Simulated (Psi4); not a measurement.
## AlH2I (SMILES [AlH2][I]): methods side by side

AlH2I: 4 atoms, total charge 0, spin state singlet. As SMILES, `[AlH2][I]`. The shape was relaxed beforehand at PBE0/def2-TZVP.

```xyz
4

Al   -0.1241    0.0565   -0.1061
I     1.9408   -0.5987    1.0849
H    -1.4706   -0.6433    0.3220
H    -0.0018    1.1438   -1.2414
```

Quantity: the HOMO–LUMO gap, in eV. The values are calculated.

```csv
level,kind,program,value (eV),CPU time
"PBE-D4/def2-TZVPP (density fitting, core potential)",GGA,Psi4,3.93,50 s
"r2SCAN-D4/def2-TZVPP (density fitting, core potential)",meta-GGA,Psi4,4.53,1.9 min
"B3LYP-D4/def2-TZVPP (density fitting, core potential)",global hybrid,Psi4,5.36,57 s
"PBE0-D4/def2-TZVPP (density fitting, core potential)",global hybrid,Psi4,5.79,55 s
"wB97M-V/def2-TZVPP (density fitting, core potential)",range-separated hybrid,Psi4,9.55,2.3 min
```

The values span 3.93 to 9.55 eV. Orbital gaps aren't excitation energies; they tend to grow with the share of exact exchange. CPU times are rough (shared hosts): they show what a rung costs within a factor of a few.

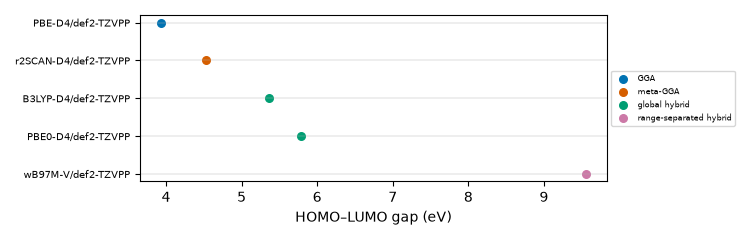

The values of the table, level by level.

Hardware used for the timed runs behind this: 2 threads of AMD EPYC (Zen 3). The machines were shared with other jobs.
